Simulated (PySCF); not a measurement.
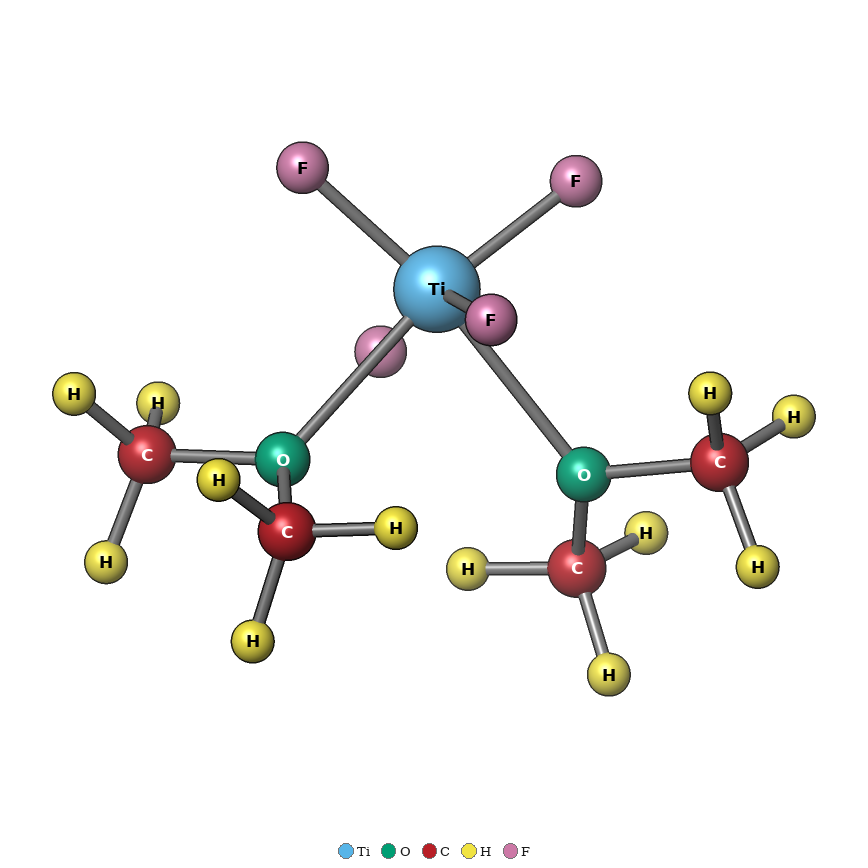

Charge 0, singlet. The geometry was computed by an optimisation with PBE0-D3(BJ)/def2-SVP. No frequency run is at hand to confirm it as a minimum.

**Describe the coordination sphere.**

Ti binds 6 atoms: 2 O at 2.26 Å, 4 F at 1.74–1.79 Å.

**Give the formal oxidation state and the d-electron count.**

Ti(IV), d⁰, counting the ligands as closed-shell ions or neutral donors.

Run time: the PBE0-D3(BJ)/def2-SVP geometry optimisation behind this (23 atoms in its input) needed 10 min of wall time on 2 threads of Intel Xeon Platinum 8259CL, with a peak memory of 1.4 GiB. The host was shared, so the time is rough.
